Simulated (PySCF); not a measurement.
# SrO (charge −1, doublet): what the fields show

```xyz
2

Sr    0.0000    0.0000   -0.3131
O     0.0000    0.0000    1.7209
```

Core potentials replace the inner electrons of Sr.

The calculation used PBE0/def2-SVPD, non-relativistic Hamiltonian with scalar-relativistic core potentials where named, at a bond length of 2.034 Å (PySCF 2.14.0).

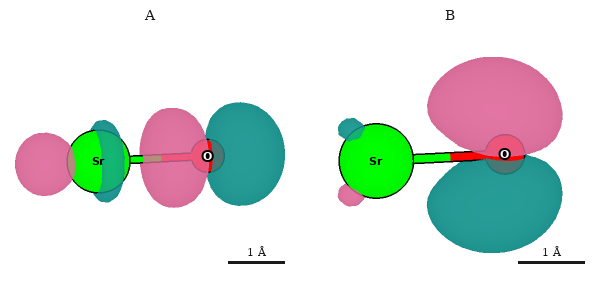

Figure 1. Two frontier β-spin orbitals, each drawn at the value that holds 80 % of its norm (teal and pink are the two phases), in no order; of a degenerate pair one member is drawn.

> Name the orbitals and rank them from lowest to highest energy.

Orbital B: π, occupied in this spin, −0.49 eV; mainly on O (90 %).
Orbital A: σ, occupied in this spin, −0.27 eV; mainly on O (80 %).

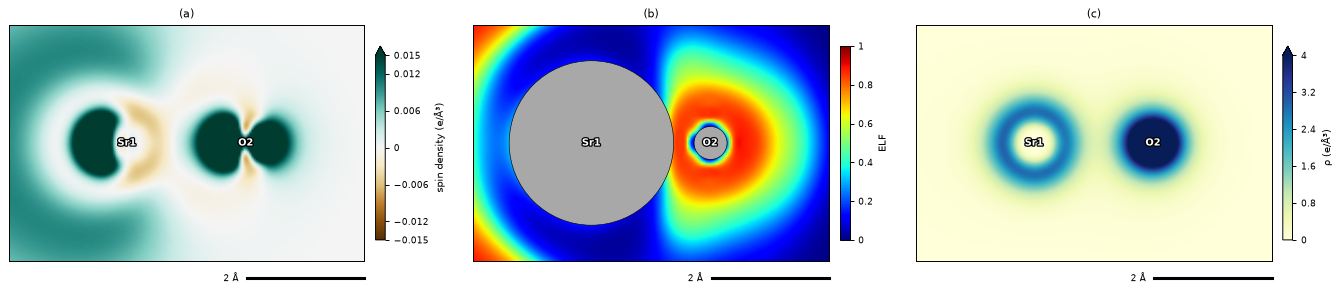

Figure 2. (a) spin density (α minus β); (b) ELF; (c) electron density on a plane that holds the molecular axis. Grey discs cover the atomic cores in the ELF map.

> What do the fields say about this system?

The plane passes through Sr and O nuclei. Sr–O (2.03 Å): the density is about 0.73 e/Å³ at the midpoint; the ELF peaks at about 0.85 in the valence shell of O, 0.6 Å from its nucleus, and drops to about 0.20 between the two atoms: a largely ionic contact. The unpaired spin (1 electron) lies mostly on Sr1 (about 1.0), in electrons by Hirshfeld's partition.

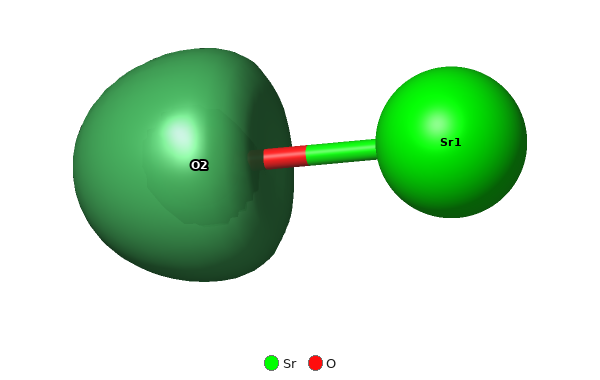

Figure 3. Isosurface of the electron localisation function at 0.75 (green), seen from one side. Only the valence region is drawn (cores and ρ < 0.01 e/Å³ removed).

> Where are the electrons localised?

The surface consists of one region wrapped around O (its valence shell).
